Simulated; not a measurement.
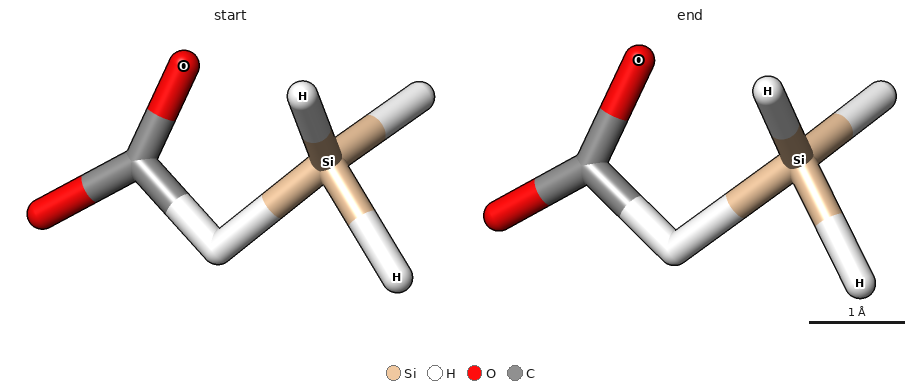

The structure of CH₄O₂Si before (left) and after (right) a saddle-point search, at one scale.

Style: stick. Shown at a tilt.

Computed with RKS CAM-B3LYP-D4/6-31G.

The input:
```yaml
crystal:
  periodic: [false, false, false]
  atoms:
    - {symbol: Si, position_ang: [-0.546327, -0.459835, -0.504506]}
    - {symbol: H, position_ang: [0.726341, 0.483717, -0.421216]}
    - {symbol: H, position_ang: [-0.278053, -0.626791, -1.960558]}
    - {symbol: H, position_ang: [-1.844012, 0.201484, -0.451907]}
    - {symbol: H, position_ang: [-0.513092, -1.880335, 0.011034]}
    - {symbol: O, position_ang: [-0.164283, 0.220740, 1.351286]}
    - {symbol: C, position_ang: [0.754979, 0.746417, 0.903414]}
    - {symbol: O, position_ang: [1.720716, 1.509616, 1.188256]}
basis:
  gaussian: {orbitals: 6-31G}
hamiltonian: {xc: {name: CAM-B3LYP}, dispersion: d4}
saddle:
  f_tol: 0.02
  max_steps: 40
  mode_guess:
    - [-0.2034, 0.1193, 0.3481]
    - [0.2706, 0.1838, 0.2388]
    - [0.0985, 0.0908, 0.3077]
    - [-0.1559, -0.1135, -0.0782]
    - [-0.1048, -0.0278, -0.0350]
    - [0.0313, -0.1460, -0.4062]
    - [0.1440, -0.2079, -0.4632]
    - [-0.0803, 0.1015, 0.0880]
```

Command:
```bash
dft run in.yaml --threads 2 --pin off --events-out ev --progress --plain --max-ram 4352MiB
```

**Describe what moved and what it gained.**

Over 9 geometry steps the energy falls by 0.996 eV. Largest force component: 11 eV/Å at the start, 0.0043 eV/Å at the end. The largest move after the best rigid fit is that of Si1, 0.14 Å. By element the largest moves are Si 0.14 Å, C 0.12 Å, H 0.10 Å, O 0.08 Å. Near-neighbour distances that change, for instance: Si1–O6 2.013 → 2.194 Å, Si1–H2 1.586 → 1.766 Å, O6–C7 1.150 → 1.265 Å, C7–O8 1.263 → 1.198 Å. Bond angles that change, for instance: H2–Si1–H5 121.6° → 115.1°, Si1–H2–C7 100.6° → 106.2°, H3–Si1–H5 102.9° → 107.9°.

The run behind this (8 atoms in its input) took 75 s of wall time on 2 threads of Arm Neoverse V1. The host was shared with other jobs. The program was a development build.
